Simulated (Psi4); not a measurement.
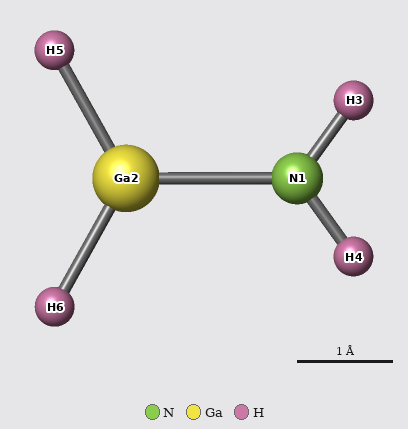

**Figure 1.** The structure as given in the input (ball-and-stick view, seen on its broad side; atoms are numbered from 1 in the order of the input). Sticks mark near contacts.

# Field calculation of GaNH4 (part 1 of 2)

The run: field calculation of GaNH4, SMILES [NH2][GaH2]. Method and program: OLCCD/def2-SVP, RHF, in an applied electric field (Psi4 1.11).

The geometry comes from this level: GFN2-xTB.

## What the program printed
```
Psi4 1.11 release

    For method 'OLCCD', SCF Algorithm Type (re)set to DISK_DF.

   => Loading Basis Set <=

    Name: DEF2-SVP
    Role: ORBITAL
    Keyword: BASIS

         ---------------------------------------------------------
                                   SCF
                              RHF Reference
                        1 Threads,   1525 MiB Core
         ---------------------------------------------------------

  ==> Geometry <==

    Molecular point group: c1
    Full point group: C1

    Geometry (in Angstrom), charge = 0, multiplicity = 1:

       Center              X                  Y                   Z               Mass
    ------------   -----------------  -----------------  -----------------  -----------------
         N           -0.000047394707     0.000034610637    -1.473413881203    14.003074004430
         GA          -0.000047394707     0.000034610637     0.328149118797    68.925573500000
         H           -0.000047394707     0.821298084512    -2.067118857246     1.007825032230
         H            0.002792743053    -0.823645219864    -2.064909644848     1.007825032230
         H           -0.007991574578     1.351668574277     1.081532740989     1.007825032230
         H            0.009146088595    -1.352169367137     1.080369473803     1.007825032230

  Running in c1 symmetry.

  Rotational constants: A =      3.33971  B =      0.34558  C =      0.31317 [cm^-1]
  Rotational constants: A = 100121.88123  B =  10360.19447  C =   9388.70066 [MHz]
  Nuclear repulsion =  108.908069584138872

  Charge       = 0
  Multiplicity = 1
  Electrons    = 42
  Nalpha       = 21
  Nbeta        = 21

  ==> Algorithm <==

  SCF Algorithm Type is DISK_DF.
  DIIS enabled.
  MOM disabled.
  Fractional occupation disabled.
  Guess Type is SAD.
  Energy threshold   = 1.00e-08
  Density threshold  = 1.00e-08
  Integral threshold = 1.00e-12

  ==> Primary Basis <==

  Basis Set: DEF2-SVP
    Blend: DEF2-SVP
    Number of shells: 30
    Number of basis functions: 66
    Number of Cartesian functions: 70
    Spherical Harmonics?: true
    Max angular momentum: 2

   => Loading Basis Set <=

    Name: (DEF2-SVP AUX)
    Role: JKFIT
    Keyword: DF_BASIS_SCF

  ==> Integral Setup <==

  ==> DiskDFJK: Density-Fitted J/K Matrices <==

    J tasked:                  Yes
    K tasked:                  Yes
    wK tasked:                  No
    Integrals threads:           1
    Memory [MiB]:             1144
    Algorithm:                Core
    Integral Cache:           SAVE
    Schwarz Cutoff:          1E-12
    Fitting Condition:       1E-10

   => Auxiliary Basis Set <=

  Basis Set: (DEF2-SVP AUX)
    Blend: DEF2-UNIVERSAL-JKFIT
    Number of shells: 109
    Number of basis functions: 415
    Number of Cartesian functions: 544
    Spherical Harmonics?: true
    Max angular momentum: 5

  Perturbing V by -0.002000 mu(z).
  Minimum eigenvalue in the overlap matrix is 2.2520101772E-02.
  Reciprocal condition number of the overlap matrix is 4.8256444491E-03.
    Using symmetric orthogonalization.

  ==> Pre-Iterations <==

  SCF Guess: Superposition of Atomic Densities via on-the-fly atomic UHF (no occupation information).

   -------------------------
    Irrep   Nso     Nmo
   -------------------------
     A         66      66
   -------------------------
    Total      66      66
   -------------------------

  ==> Iterations <==

                           Total Energy        Delta E     RMS |[F,P]|

   @DF-RHF iter SAD: -1975.26933384217159   -1.97527e+03   0.00000e+00
   @DF-RHF iter   1: -1978.30012372432157   -3.03079e+00   3.40911e-02 DIIS/ADIIS
   @DF-RHF iter   2: -1978.54773470889154   -2.47611e-01   3.84057e-02 DIIS/ADIIS
   @DF-RHF iter   3: -1979.72971411454705   -1.18198e+00   2.05925e-03 DIIS/ADIIS
   @DF-RHF iter   4: -1979.73694741482018   -7.23330e-03   2.86902e-04 DIIS/ADIIS
   @DF-RHF iter   5: -1979.73722842786128   -2.81013e-04   5.57833e-05 DIIS
   @DF-RHF iter   6: -1979.73725008405813   -2.16562e-05   1.76932e-05 DIIS
   @DF-RHF iter   7: -1979.73725253326757   -2.44921e-06   3.97667e-06 DIIS
   @DF-RHF iter   8: -1979.73725264915856   -1.15891e-07   1.98160e-06 DIIS
   @DF-RHF iter   9: -1979.73725266520887   -1.60503e-08   3.72461e-07 DIIS
   @DF-RHF iter  10: -1979.73725266606357   -8.54698e-10   6.15295e-08 DIIS
   @DF-RHF iter  11: -1979.73725266608608   -2.25100e-11   7.91977e-09 DIIS
  Energy and wave function converged.

  ==> Post-Iterations <==

    Orbital Energies [Eh]
    ---------------------

    Doubly Occupied:

       1A   -378.766910     2A    -48.137256     3A    -42.479459
       4A    -42.476054     5A    -42.475558     6A    -15.533569
       7A     -6.378410     8A     -4.477217     9A     -4.470898
      10A     -4.470815    11A     -1.197004    12A     -1.185507
      13A     -1.184417    14A     -1.182926    15A     -1.180200
      16A     -1.076341    17A     -0.631395    18A     -0.616499
      19A     -0.482520    20A     -0.417837    21A     -0.397613

    Virtual:

      22A      0.081914    23A      0.141329    24A      0.180492
      25A      0.213896    26A      0.246937    27A      0.260452
      28A      0.269018    29A      0.418123    30A      0.442236
      31A      0.508452    32A      0.509822    33A      0.600338
      34A      0.616843    35A      0.635769    36A      0.800664
      37A      0.843780    38A      0.914541    39A      0.971721
      40A      1.077623    41A      1.126412    42A      1.131073
      43A      1.183569    44A      1.214833    45A      1.555438
      46A      1.805869    47A      1.861504    48A      1.892723
      49A      1.910308    50A      1.989454    51A      2.075616
      52A      2.106205    53A      2.120607    54A      2.222031
      55A      2.392790    56A      2.409790    57A      2.420669
      58A      2.449249    59A      2.579647    60A      2.736505
      61A      2.845103    62A      2.877388    63A      2.935031
      64A      3.274935    65A      3.456205    66A      3.739737

    Final Occupation by Irrep:
              A
    DOCC [    21 ]
    NA   [    21 ]
    NB   [    21 ]

  @DF-RHF Final Energy: -1979.73725266608608

   => Energetics <=

    Nuclear Repulsion Energy =            108.9080695841388717
    One-Electron Energy =               -2978.8538301420790049
    Two-Electron Energy =                 890.2085078918538557
    Total Energy =                      -1979.7372526660860785

Computation Completed

Properties will be evaluated at   0.000000,   0.000000,   0.000000 [a0]

Properties computed using the SCF density matrix

 Multipole Moments:

 ------------------------------------------------------------------------------------
     Multipole            Electronic (a.u.)      Nuclear  (a.u.)        Total (a.u.)
 ------------------------------------------------------------------------------------

 L = 1.  Multiply by 2.5417464519 to convert [e a0] to [Debye]
 Dipole X            :         -0.0030886            0.0039663            0.0008776
 Dipole Y            :          0.0024048           -0.0028964           -0.0004917
 Dipole Z            :          3.6186770           -3.9899692           -0.3712922
 Magnitude           :                                                    0.3712936

 ------------------------------------------------------------------------------------

	total time  =          1 seconds =       0.02 minutes
  Constructing Basis Sets for DFOCC...

   => Loading Basis Set <=

    Name: (DEF2-SVP AUX)
    Role: JKFIT
    Keyword: DF_BASIS_SCF

   => Loading Basis Set <=

    Name: (DEF2-SVP AUX)
    Role: RIFIT
    Keyword: DF_BASIS_CC

  Module DFOCC Options:
  ----------------------------------------------------------------------------
  ACTIVE                        => (empty)
  BASIS_RELATIVISTIC            => (empty)
  BENCH                         => (empty)
  CC_DIIS_MAX_VECS              => (empty)
  CC_DIIS_MIN_VECS              => (empty)
  CC_LAMBDA                     => (empty)
  CC_MAXITER                    => (empty)
  CC_TYPE                       => DF              !
  CHOLESKY                      => FALSE           !
  CHOLESKY_TOLERANCE            => (empty)
  CI_TYPE                       => (empty)
  COMPUT_S2                     => (empty)
  CUBEPROP_BASIS_FUNCTIONS      => (empty)
  CUBEPROP_FILEPATH             => (empty)
  CUBEPROP_ISOCONTOUR_THRESHOLD => (empty)
  CUBEPROP_ORBITALS             => (empty)
  CUBEPROP_TASKS                => (empty)
  CUBIC_BASIS_TOLERANCE         => (empty)
  CUBIC_BLOCK_MAX_POINTS        => (empty)
  CUBIC_GRID_OVERAGE            => (empty)
  CUBIC_GRID_SPACING            => (empty)
  CUTOFF                        => (empty)
  DDX                           => (empty)
  DEBUG                         => (empty)
  DERTYPE                       => (empty)
  DF_BASIS_CC                   => (empty)
  DIE_IF_NOT_CONVERGED          => (empty)
  DKH_ORDER                     => (empty)
  DOCC                          => (empty)
  DO_DIIS                       => (empty)
  DO_LEVEL_SHIFT                => (empty)
  DO_SCS                        => FALSE           !
  DO_SOS                        => FALSE           !
  E3_SCALE                      => (empty)
  EKT_IP                        => (empty)
  EXTERNAL_POTENTIAL_SYMMETRY   => (empty)
  E_CONVERGENCE                 => 1e-06           !
  FREEZE_CORE                   => TRUE            !
  FREEZE_CORE_POLICY            => (empty)
  FROZEN_DOCC                   => (empty)
  FROZEN_UOCC                   => (empty)
  HESS_TYPE                     => (empty)
  INTEGRAL_CUTOFF               => (empty)
  INTEGRAL_PACKAGE              => (empty)
  LEVEL_SHIFT                   => (empty)
  LINEQ_SOLVER                  => (empty)
  LITERAL_CFOUR                 => (empty)
  LS_THC_BASIS_TOLERANCE        => (empty)
  LS_THC_DF                     => (empty)
  LS_THC_PRUNING_SCHEME         => (empty)
  LS_THC_RADIAL_POINTS          => (empty)
  LS_THC_SPHERICAL_POINTS       => (empty)
  LS_THC_S_EPSILON              => (empty)
  LS_THC_WEIGHTS_TOLERANCE      => (empty)
  MAT_NUM_COLUMN_PRINT          => (empty)
  MAX_MOGRAD_CONVERGENCE        => (empty)
  MAX_RADIAL_MOMENT             => (empty)
  MBIS_D_CONVERGENCE            => (empty)
  MBIS_MAXITER                  => (empty)
  MBIS_PRUNING_SCHEME           => (empty)
  MBIS_RADIAL_POINTS            => (empty)
  MBIS_SPHERICAL_POINTS         => (empty)
  MOLDEN_WITH_VIRTUAL           => (empty)
  MOLDEN_WRITE                  => (empty)
  MO_DIIS_NUM_VECS              => (empty)
  MO_MAXITER                    => (empty)
  MO_STEP_MAX                   => (empty)
  MP2_AMP_TYPE                  => (empty)
  MP2_OS_SCALE                  => (empty)
  MP2_SOS_SCALE                 => (empty)
  MP2_SOS_SCALE2                => (empty)
  MP2_SS_SCALE                  => (empty)
  MP2_TYPE                      => (empty)
  MP_TYPE                       => (empty)
  NAT_ORBS                      => FALSE           !
  NUM_FROZEN_DOCC               => (empty)
  NUM_FROZEN_UOCC               => (empty)
  NUM_GPUS                      => (empty)
  OCC_ORBS_PRINT                => (empty)
  OEPROP                        => (empty)
  OO_SCALE                      => (empty)
  OPT_METHOD                    => (empty)
  ORBITAL_OPTIMIZER_PACKAGE     => (empty)
  ORB_OPT                       => TRUE            !
  ORB_RESP_SOLVER               => (empty)
  ORTH_TYPE                     => (empty)
  PARENT_SYMMETRY               => (empty)
  PCG_BETA_TYPE                 => (empty)
  PCG_CONVERGENCE               => (empty)
  PCG_MAXITER                   => (empty)
  PCM                           => (empty)
  PE                            => (empty)
  PPL_TYPE                      => (empty)
  PRINT                         => (empty)
  PRINT_NOONS                   => (empty)
  PROPERTIES                    => (empty)
  PROPERTIES_ORIGIN             => (empty)
  PUREAM                        => (empty)
  QCHF                          => (empty)
  QC_MODULE                     => (empty)
  RAS1                          => (empty)
  RAS2                          => (empty)
  RAS3                          => (empty)
  RAS4                          => (empty)
  READ_SCF_3INDEX               => (empty)
  REGULARIZATION                => (empty)
  REG_PARAM                     => (empty)
  RELATIVISTIC                  => (empty)
  REMP_A                        => (empty)
  RESTRICTED_DOCC               => (empty)
  RESTRICTED_UOCC               => (empty)
  RMS_MOGRAD_CONVERGENCE        => (empty)
  R_CONVERGENCE                 => (empty)
  SCF_TYPE                      => DISK_DF         !
  SCREENING                     => (empty)
  SCS_TYPE                      => (empty)
  SOCC                          => (empty)
  SOS_TYPE                      => (empty)
  TRIPLES_IABC_TYPE             => (empty)
  WFN                           => (empty)
  WFN_TYPE                      => DF-OLCCD        !
```

Time and hardware: the Psi4 run behind this (6 atoms in its input) took 45 s of wall time on one thread of AMD EPYC 7B13 (Zen 3). Launch command: `psi4 input.in input.out -n 1`. The host was shared with other jobs, which can slow a run.
